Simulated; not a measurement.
A series of calculations on CH6NPSi

Part 1: Relaxation

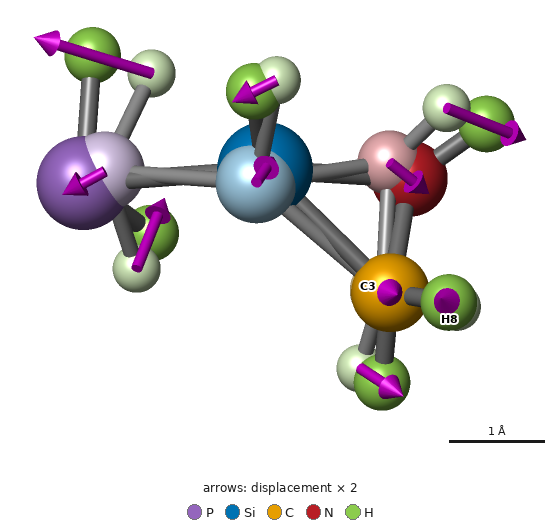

This is a relaxation of CH₆NPSi. The starting structure is drawn faded, the final one solid; purple arrows show the displacements, magnified 2 times. The two geometries are superimposed by the best rigid fit.

The picture is a ball-and-stick view, seen at a tilt.

The run was meant to prepare an end point of a later path (inversion) calculation, from a guessed geometry; whether the relaxed structure still is that end point isn't judged here.

Level of theory: RKS revPBE-D4/def2-SVP. Settings: no spin polarisation; force threshold 0.015 eV/Å; at most 40 steps.

Describe the change and its energy.

Answer. The energy falls by 1.180 eV in 11 accepted moves (12 points after the start). Largest force component: 4.3 eV/Å at the start, 0.012 eV/Å at the end. The line search rejected the trial step at point 7 of the run, counted from 0. The largest move after the best rigid fit is that of an H atom, 0.73 Å. By element the largest moves are H 0.73 Å, N 0.30 Å, Si 0.29 Å, P 0.26 Å, C 0.22 Å. Among the contacts that change: P–Si 2.121 → 2.264 Å, H–N 0.948 → 1.027 Å, C–H 1.040 → 1.107 Å, C–N 1.454 → 1.501 Å. Among the angles between lasting bonds that change: N–Si–H 100.1° → 120.3°, P–Si–N 104.2° → 118.6°, Si–N–H 109.4° → 123.5°.

Part 2: Relaxation

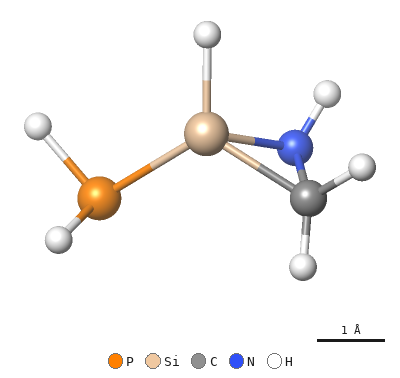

Starting structure of CH$_{6}$NPSi. A ball-and-stick model, seen at a tilt.

The run was meant to prepare an end point of a later path (inversion) calculation, from a guessed geometry; whether the relaxed structure still is that end point isn't judged here.

The calculation used RKS revPBE-D4/def2-SVP.

Input
```yaml
crystal:
  periodic: [false, false, false]
  atoms:
    - { symbol: P, position_ang: [-1.8988, 0.9775, -0.1463] }
    - { symbol: Si, position_ang: [0.0203, 0.5796, 0.6634] }
    - { symbol: C, position_ang: [0.6349, -1.1247, 0.4331] }
    - { symbol: "N", position_ang: [0.8845, -0.173, -0.6376] }
    - { symbol: H, position_ang: [-2.71283, 0.64354, 0.94045] }
    - { symbol: H, position_ang: [-1.9605, 2.3843, 0.08885] }
    - { symbol: H, position_ang: [0.9597, 1.7057, 0.9878] }
    - { symbol: H, position_ang: [1.5925, -1.372, 1.0004] }
    - { symbol: H, position_ang: [-0.0657, -1.8905, 0.3679] }
    - { symbol: H, position_ang: [1.7628, 0.1806, -0.6776] }
basis:
  gaussian: { orbitals: def2-SVP }
hamiltonian:
  xc: revpbe
  dispersion: d4
relax:
  f_tol: 0.015
  max_steps: 40
output:
  orbitals: {}
```

Run as
```bash
dft run input.yaml --threads 1 --pin off --max-ram 2048MiB --backend cpu --events-out ev --progress --plain --runs-dir out
```

### What does the optimiser find from here?

The largest move after the best rigid fit is that of H5, 0.68 Å. Largest moves by element: H 0.68 Å, P 0.32 Å, Si 0.13 Å, C 0.12 Å, N 0.11 Å. Among the contacts that change: P1–Si2 2.121 → 2.260 Å, N4–H10 0.948 → 1.027 Å, C3–H9 1.040 → 1.107 Å, P1–H5 1.398 → 1.444 Å. Bond angles that change, for instance: N4–Si2–H7 100.1° → 118.9°, Si2–N4–H10 109.4° → 120.8°, P1–Si2–N4 104.2° → 113.7°. Over 13 accepted moves (14 points after the start) the energy falls by 95.1 kJ/mol. The largest force component goes from 4.1 to 0.0071 eV/Å. The line search rejected the trial step at point 8 of the run, counted from 0. The run took 52 s on 1 thread of Arm Neoverse V1 (shared host), peak memory 0.15 GiB.

Final geometry:

```xyz
10

P    -2.1918    0.9104   -0.0480
Si   -0.0412    0.5552    0.5485
C     0.7526   -1.1297    0.4177
N     0.9414   -0.1882   -0.7299
H    -2.5857    1.1970    1.3116
H    -1.9733    2.3081   -0.3394
H     0.6108    1.5232    1.4946
H     1.6197   -1.3342    1.0791
H     0.1733   -2.0411    0.1746
H     1.9112    0.1104   -0.8883
```

After the run, drawn alike:

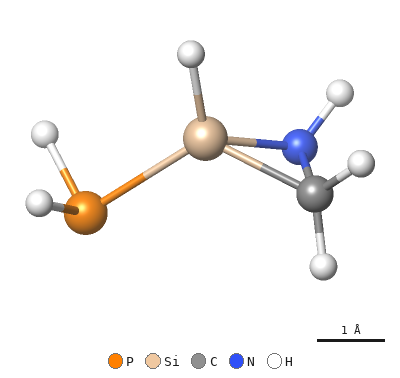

Part 3: Path

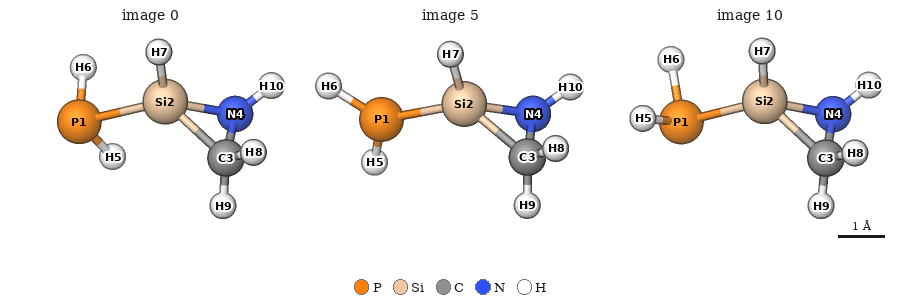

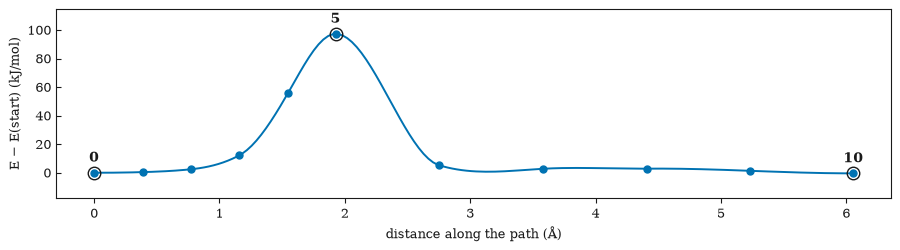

NEB run on CH6NPSi. Images are numbered from 0 (start) to 10 (end). A ball-and-stick model, seen at a tilt.

Method: RKS revPBE-D4/def2-SVP. Set-up: 9 movable images; climbing image; force threshold 0.05 eV/Å; iteration limit 50; starting path through a guess of the saddle point.

Q: Read off the barrier and say what moves.

A: The motion is an umbrella inversion at P1. No bond forms or breaks between the ends. Among the angles between lasting bonds that change up to the highest image: Si2–P1–H5 90.6° → 125.0°, Si2–P1–H6 93.4° → 122.2°. The barrier is about 97.3 kJ/mol in both directions, with image 5 at the top; the ends have nearly the same energy. The band converged in 39 iterations. The largest component of the band force went from 10 to 0.043 eV/Å. The climbing image converged on the top of the path. Its vibrational analysis gives one imaginary mode (664i cm⁻¹), as a transition state must have.
